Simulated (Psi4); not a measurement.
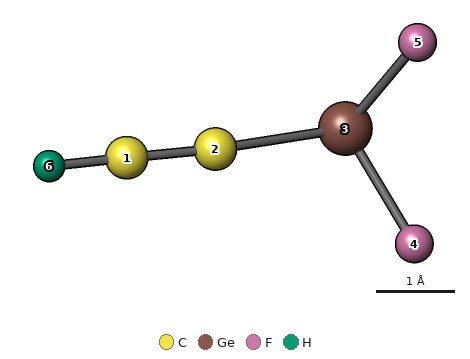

Fig. 1: The structure (ball-and-stick view, seen at a tilt; atoms are numbered from 1 in the order of the input). Sticks mark near contacts.

C2HF2Ge (charge +1): single-point calculation

The run: single-point calculation of C2HF2Ge, charge +1. Method and program: TPSS/aug-cc-pVQZ, RKS (Psi4 1.11).

The geometry is that of the parent species in another charge or spin state. The geometry comes from this level: PBE0-D4/def2-TZVP.

Input file (c2hf2ge.inp):
```
memory 1.6 GB

molecule {
  1 1
  C     -0.190100     0.518400     1.692900
  C     -0.131400     0.204200     0.530300
  Ge    -0.289600    -0.139700    -1.323100
  F     -0.276600    -1.850600    -1.565100
  F      1.142900     0.424100    -2.108200
  H     -0.213200     0.779700     2.727000
  symmetry c1
}

set {
  basis                aug-cc-pVQZ
  puream               true
  scf_type             df
  dft_radial_points    99
  dft_spherical_points 590
  df_basis_scf         def2-universal-jkfit
}

result, w = energy('tpss', return_wfn=True)
```

Launched with:
```bash
psi4 c2hf2ge.inp c2hf2ge.out -n 1
```

Output:
```
Psi4 1.11 release

   => Loading Basis Set <=

    Name: AUG-CC-PVQZ
    Role: ORBITAL
    Keyword: BASIS

         ---------------------------------------------------------
                                   SCF
                              RKS Reference
                        1 Threads,   1525 MiB Core
         ---------------------------------------------------------

  ==> Geometry <==

    Molecular point group: c1
    Full point group: C1

    Geometry (in Angstrom), charge = 1, multiplicity = 1:

       Center              X                  Y                   Z               Mass
    ------------   -----------------  -----------------  -----------------  -----------------
         C           -0.124209392709     0.722678577189     2.701951592681    12.000000000000
         C           -0.065509392709     0.408478577189     1.539351592681    12.000000000000
         GE          -0.223709392709     0.064578577189    -0.314048407319    73.921177761000
         F           -0.210709392709    -1.646321422811    -0.556048407319    18.998403162730
         F            1.208790607291     0.628378577189    -1.099148407319    18.998403162730
         H           -0.147309392709     0.983978577189     3.736051592681     1.007825032230

  Running in c1 symmetry.

  Rotational constants: A =      0.19486  B =      0.08590  C =      0.06692 [cm^-1]
  Rotational constants: A =   5841.62334  B =   2575.28788  C =   2006.14009 [MHz]
  Nuclear repulsion =  338.439495053189944

  Charge       = 1
  Multiplicity = 1
  Electrons    = 62
  Nalpha       = 31
  Nbeta        = 31

  ==> Algorithm <==

  SCF Algorithm Type is DF.
  DIIS enabled.
  MOM disabled.
  Fractional occupation disabled.
  Guess Type is SAD.
  Energy threshold   = 1.00e-06
  Density threshold  = 1.00e-06
  Integral threshold = 1.00e-12

  ==> Primary Basis <==

  Basis Set: AUG-CC-PVQZ
    Blend: AUG-CC-PVQZ
    Number of shells: 119
    Number of basis functions: 459
    Number of Cartesian functions: 594
    Spherical Harmonics?: true
    Max angular momentum: 4

  ==> DFT Potential <==

   => LibXC <=

    Version 7.1.2

   => Composite Functional: TPSS <=

    TPSS Meta-GGA XC Functional

    Deriv               =              1
    GGA                 =           TRUE
    Meta                =           TRUE

    Exchange Hybrid     =          FALSE
    MP2 Hybrid          =          FALSE

   => Exchange Functionals <=

    1.0000   XC_MGGA_X_TPSS

   => Correlation Functionals <=

    1.0000   XC_MGGA_C_TPSS

   => LibXC Density Thresholds  <==

    XC_MGGA_C_TPSS:  1.00E-15
    XC_MGGA_X_TPSS:  1.00E-15

   => Molecular Quadrature <=

    Radial Scheme          =       TREUTLER
    Pruning Scheme         =           NONE
    Nuclear Scheme         =       TREUTLER

    Blocking Scheme        =         OCTREE
    BS radius alpha        =              1
    Pruning alpha          =              1
    Radial Points          =             99
    Spherical Points       =            590
    Total Points           =         339680
    Total Blocks           =           2541
    Max Points             =            256
    Max Functions          =            420
    Weights Tolerance      =       1.00E-15

   => Loading Basis Set <=

    Name: DEF2-UNIVERSAL-JKFIT
    Role: JKFIT
    Keyword: DF_BASIS_SCF

  ==> Integral Setup <==

  DFHelper Memory: AOs need 0.916 GiB; user supplied 0.916 GiB.
  SCF_SUBTYPE=INCORE selected. In-core MEM_DF algorithm will be used.
  Using in-core AOs.

  ==> MemDFJK: Density-Fitted J/K Matrices <==

    J tasked:                   Yes
    K tasked:                    No
    wK tasked:                   No
    Memory [MiB]:               937
    Algorithm:                 Core
    Schwarz Cutoff:           1E-12
    Mask sparsity (%):       6.8625
    Fitting Condition:        1E-10

   => Auxiliary Basis Set <=

  Basis Set: DEF2-UNIVERSAL-JKFIT
    Blend: DEF2-UNIVERSAL-JKFIT
    Number of shells: 166
    Number of basis functions: 588
    Number of Cartesian functions: 755
    Spherical Harmonics?: true
    Max angular momentum: 5

  Cached 2.5% of DFT collocation blocks in 0.202 [GiB].

  Minimum eigenvalue in the overlap matrix is 1.9476077781E-06.
  Reciprocal condition number of the overlap matrix is 1.9796812153E-07.
    Using symmetric orthogonalization.

  ==> Pre-Iterations <==

  SCF Guess: Superposition of Atomic Densities via on-the-fly atomic UHF (no occupation information).

   -------------------------
    Irrep   Nso     Nmo
   -------------------------
     A        459     459
   -------------------------
    Total     459     459
   -------------------------

  ==> Iterations <==

                           Total Energy        Delta E     RMS |[F,P]|

   @DF-RKS iter SAD: -2350.05574371208922   -2.35006e+03   0.00000e+00
   @DF-RKS iter   1: -2351.87664173253461   -1.82090e+00   5.95504e-03 ADIIS/DIIS
   @DF-RKS iter   2: -2348.59975430855320    3.27689e+00   1.09269e-02 ADIIS/DIIS
   @DF-RKS iter   3: -2353.16079412042563   -4.56104e+00   1.17748e-03 ADIIS/DIIS
   @DF-RKS iter   4: -2352.35204507162416    8.08749e-01   2.31193e-03 ADIIS/DIIS
   @DF-RKS iter   5: -2353.25155854261402   -8.99513e-01   5.35650e-04 ADIIS/DIIS
   @DF-RKS iter   6: -2353.28389766155942   -3.23391e-02   3.28862e-04 ADIIS/DIIS
   @DF-RKS iter   7: -2353.28603673413727   -2.13907e-03   2.58860e-04 ADIIS/DIIS
   @DF-RKS iter   8: -2353.29293233474891   -6.89560e-03   6.01652e-05 DIIS
   @DF-RKS iter   9: -2353.29332511970870   -3.92785e-04   1.39091e-05 DIIS
   @DF-RKS iter  10: -2353.29334292075282   -1.78010e-05   2.53501e-06 DIIS
   @DF-RKS iter  11: -2353.29334403781559   -1.11706e-06   4.99832e-07 DIIS
   @DF-RKS iter  12: -2353.29334407944179   -4.16262e-08   7.93131e-08 DIIS
  Energy and wave function converged.

  ==> Post-Iterations <==

   Electrons on quadrature grid:
      Ntotal   =   62.0000010016 ; deviation = 1.002e-06

    Orbital Energies [Eh]
    ---------------------

    Doubly Occupied:

       1A   -398.071892     2A    -49.642295     3A    -44.182200
       4A    -44.178652     5A    -44.178070     6A    -24.649583
       7A    -24.649577     8A    -10.265537     9A    -10.253074
      10A     -6.383886    11A     -4.576233    12A     -4.568300
      13A     -4.566586    14A     -1.460572    15A     -1.455193
      16A     -1.447785    17A     -1.444301    18A     -1.441714
      19A     -1.336054    20A     -1.312174    21A     -0.954184
      22A     -0.797354    23A     -0.726919    24A     -0.663113
      25A     -0.660225    26A     -0.622982    27A     -0.598050
      28A     -0.596533    29A     -0.588721    30A     -0.519268
      31A     -0.512864

    Virtual:

      32A     -0.463716    33A     -0.285432    34A     -0.276461
      35A     -0.177601    36A     -0.177114    37A     -0.166787
      38A     -0.144761    39A     -0.120081    40A     -0.098265
      41A     -0.089931    42A     -0.086505    43A     -0.075107
      44A     -0.069603    45A     -0.069464    46A     -0.060549
      47A     -0.057474    48A     -0.035206    49A     -0.026458
      50A     -0.026310    51A     -0.016369    52A     -0.013840
      53A     -0.013091    54A     -0.002820    55A      0.009498
      56A      0.009873    57A      0.010443    58A      0.036182
      59A      0.049338    60A      0.049341    61A      0.052387
      62A      0.053334    63A      0.056793    64A      0.069548
      65A      0.077022    66A      0.078634    67A      0.088762
      68A      0.089387    69A      0.095879    70A      0.100802
      71A      0.103201    72A      0.112920    73A      0.113619
      74A      0.117214    75A      0.128709    76A      0.144322
      77A      0.159004    78A      0.163158    79A      0.171094
      80A      0.178231    81A      0.185435    82A      0.186377
      83A      0.196368    84A      0.213713    85A      0.226382
      86A      0.234293    87A      0.248872    88A      0.254886
      89A      0.267886    90A      0.274584    91A      0.280952
      92A      0.300866    93A      0.308564    94A      0.327272
      95A      0.338009    96A      0.347335    97A      0.370530
      98A      0.380355    99A      0.389028   100A      0.392077
     101A      0.399611   102A      0.402844   103A      0.426155
     104A      0.430415   105A      0.442698   106A      0.448166
     107A      0.461074   108A      0.464320   109A      0.478261
     110A      0.482019   111A      0.485812   112A      0.505938
     113A      0.508037   114A      0.520829   115A      0.529311
     116A      0.532690   117A      0.540298   118A      0.551090
     119A      0.563213   120A      0.572142   121A      0.596201
     122A      0.598813   123A      0.616106   124A      0.617042
     125A      0.623256   126A      0.637303   127A      0.638571
     128A      0.660906   129A      0.666042   130A      0.681424
     131A      0.682465   132A      0.691825   133A      0.693461
     134A      0.714549   135A      0.735453   136A      0.752983
     137A      0.760170   138A      0.770707   139A      0.783730
     140A      0.790745   141A      0.794219   142A      0.815297
     143A      0.844619   144A      0.859279   145A      0.860488
     146A      0.872316   147A      0.893301   148A      0.899368
     149A      0.926235   150A      0.937269   151A      0.942417
     152A      0.954292   153A      0.985260   154A      0.991200
     155A      1.002631   156A      1.042023   157A      1.058294
     158A      1.059943   159A      1.063803   160A      1.103702
     161A      1.109053   162A      1.112879   163A      1.127655
     164A      1.140351   165A      1.173659   166A      1.180407
     167A      1.187834   168A      1.193852   169A      1.211241
     170A      1.282843   171A      1.298538   172A      1.359530
     173A      1.375560   174A      1.386995   175A      1.405858
     176A      1.408490   177A      1.433549   178A      1.435588
     179A      1.449655   180A      1.464177   181A      1.466716
     182A      1.523884   183A      1.528152   184A      1.576684
     185A      1.580717   186A      1.589694   187A      1.593753
     188A      1.617568   189A      1.621805   190A      1.626482
     191A      1.642376   192A      1.648547   193A      1.666945
     194A      1.668680   195A      1.703987   196A      1.709697
     197A      1.720131   198A      1.731580   199A      1.745383
     200A      1.750314   201A      1.757636   202A      1.762321
     203A      1.776763   204A      1.789186   205A      1.792587
     206A      1.805486   207A      1.835580   208A      1.844733
     209A      1.856634   210A      1.864548   211A      1.871421
     212A      1.893750   213A      1.911690   214A      1.923394
     215A      1.937476   216A      1.944571   217A      1.957593
     218A      1.975373   219A      1.979879   220A      1.994546
     221A      2.014961   222A      2.017762   223A      2.033805
     224A      2.046487   225A      2.053445   226A      2.064129
     227A      2.075749   228A      2.110267   229A      2.110691
     230A      2.128724   231A      2.154854   232A      2.177325
     233A      2.188757   234A      2.201734   235A      2.206295
     236A      2.232994   237A      2.240150   238A      2.244781
     239A      2.262232   240A      2.277688   241A      2.289499
     242A      2.322159   243A      2.328752   244A      2.361094
     245A      2.372372   246A      2.372454   247A      2.386667
     248A      2.438587   249A      2.449194   250A      2.501567
     251A      2.502118   252A      2.536007   253A      2.568509
     254A      2.571255   255A      2.621082   256A      2.640183
     257A      2.655194   258A      2.680744   259A      2.726449
     260A      2.809680   261A      2.819706   262A      2.822180
     263A      2.900964   264A      2.923527   265A      2.944493
     266A      3.016779   267A      3.052204   268A      3.076474
     269A      3.087406   270A      3.120449   271A      3.169373
     272A      3.197251   273A      3.257922   274A      3.317133
     275A      3.364649   276A      3.371573   277A      3.434496
     278A      3.484468   279A      3.534671   280A      3.549831
     281A      3.558748   282A      3.577206   283A      3.661392
     284A      3.685868   285A      3.687024   286A      3.724015
     287A      3.759489   288A      3.887724   289A      3.906258
     290A      3.962111   291A      4.182185   292A      4.194430
     293A      4.211698   294A      4.214403   295A      4.226074
     296A      4.231786   297A      4.326075   298A      4.340873
     299A      4.375250   300A      4.412437   301A      4.435840
     302A      4.446273   303A      4.506705   304A      4.591816
     305A      4.622248   306A      4.628316   307A      4.696158
     308A      4.740206   309A      4.807362   310A      4.808032
     311A      4.828609   312A      4.894157   313A      4.913122
     314A      4.984654   315A      5.004553   316A      5.022223
     317A      5.052994   318A      5.120471   319A      5.134874
     320A      5.162169   321A      5.200039   322A      5.224341
     323A      5.227804   324A      5.245036   325A      5.262620
     326A      5.264003   327A      5.274310   328A      5.287101
     329A      5.313485   330A      5.349045   331A      5.350269
     332A      5.356447   333A      5.359963   334A      5.376452
     335A      5.395669   336A      5.400067   337A      5.431389
     338A      5.453155   339A      5.503359   340A      5.520505
     341A      5.538799   342A      5.556295   343A      5.650396
     344A      5.657560   345A      5.680566   346A      5.691903
     347A      5.693284   348A      5.806481   349A      5.814462
     350A      5.848182   351A      5.848448   352A      5.873842
     353A      5.888283   354A      5.938213   355A      5.956351
     356A      5.996687   357A      6.003316   358A      6.023485
     359A      6.029185   360A      6.032352   361A      6.076426
     362A      6.110565   363A      6.157194   364A      6.173908
     365A      6.278197   366A      6.293674   367A      6.312646
     368A      6.319437   369A      6.351749   370A      6.397068
     371A      6.455920   372A      6.480006   373A      6.610006
     374A      6.644978   375A      6.651740   376A      6.788594
     377A      6.818880   378A      6.968549   379A      7.415236
     380A      7.421321   381A      7.436549   382A      7.481361
     383A      7.504405   384A      7.571370   385A      7.674728
     386A      7.721730   387A      7.729198   388A      8.045342
     389A      8.052709   390A      8.195064   391A      8.208687
     392A      8.217875   393A      8.574190   394A      8.969120
     395A      8.975353   396A      9.174093   397A      9.181322
     398A      9.344204   399A      9.747569   400A      9.998067
     401A     10.015546   402A     10.533416   403A     10.921425
     404A     11.520433   405A     11.534631   406A     11.551314
     407A     12.217652   408A     12.217973   409A     12.291093
     410A     12.367842   411A     12.955358   412A     12.976313
     413A     12.978485   414A     12.989198   415A     12.993293
     416A     13.021244   417A     13.039331   418A     13.088736
     419A     13.093445   420A     13.156795   421A     13.164260
     422A     13.200844   423A     13.228464   424A     13.273687
     425A     13.288336   426A     13.324272   427A     13.354937
     428A     13.372279   429A     13.442200   430A     13.507430
     431A     13.652292   432A     14.995722   433A     15.023206
     434A     15.029894   435A     15.048294   436A     15.166870
     437A     15.174703   438A     15.191086   439A     15.210290
     440A     15.238981   441A     15.240344   442A     15.255541
     443A     15.264786   444A     15.309959   445A     15.347961
     446A     15.801151   447A     15.860243   448A     15.866658
     449A     15.883357   450A     16.188032   451A     16.218490
     452A     16.314929   453A     16.327524   454A     16.347480
     455A     16.407130   456A     23.797905   457A     25.571241
     458A     52.766734   459A     52.951670

    Final Occupation by Irrep:
              A
    DOCC [    31 ]
    NA   [    31 ]
    NB   [    31 ]

  @DF-RKS Final Energy: -2353.29334407944179

   => Energetics <=

    Nuclear Repulsion Energy =            338.4394950531899440
    One-Electron Energy =               -3933.5688879195536174
    Two-Electron Energy =                1352.6683990420490318
    DFT Exchange-Correlation Energy =    -110.8323502551270394
    Empirical Dispersion Energy =           0.0000000000000000
    VV10 Nonlocal Energy =                  0.0000000000000000
    Total Energy =                      -2353.2933440794417947

Computation Completed

Properties will be evaluated at   0.000000,   0.000000,   0.000000 [a0]

Properties computed using the SCF density matrix

 Multipole Moments:

 ------------------------------------------------------------------------------------
     Multipole            Electronic (a.u.)      Nuclear  (a.u.)        Total (a.u.)
 ------------------------------------------------------------------------------------

 L = 1.  Multiply by 2.5417464519 to convert [e a0] to [Debye]
 Dipole X            :         -2.0867954            1.0174442           -1.0693512
 Dipole Y            :         -0.2693176            1.2773611            1.0080434
 Dipole Z            :         -6.5793206            8.0078096            1.4284890
 Magnitude           :                                                    2.0494498

 ------------------------------------------------------------------------------------

	total time  =        616 seconds =      10.27 minutes

    Psi4 run time: 0:10:16.28
```

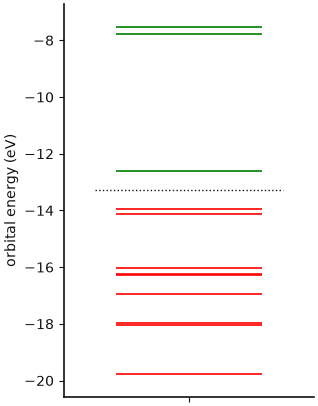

Fig. 2: Orbital energies near the frontier; the dotted line parts filled from empty levels, and levels within 0.02 eV of each other stand side by side. Highest filled −13.96 eV, lowest empty −12.62 eV, 1.34 eV apart.

Results in brief:

```json
{"quantity": "outcome", "value": "converged"}
{"quantity": "total energy", "value": "−2353.293344 hartree"}
{"quantity": "basis functions", "value": "459"}
{"quantity": "HOMO", "value": "−13.96 eV"}
{"quantity": "LUMO", "value": "−12.62 eV"}
{"quantity": "hardware", "value": "1 thread of Intel Xeon @ 2.90GHz (Ice Lake), 16 GiB of memory available, shared host"}
{"quantity": "wall time", "value": "10 min"}
{"quantity": "peak memory", "value": "1.8 GiB"}
```
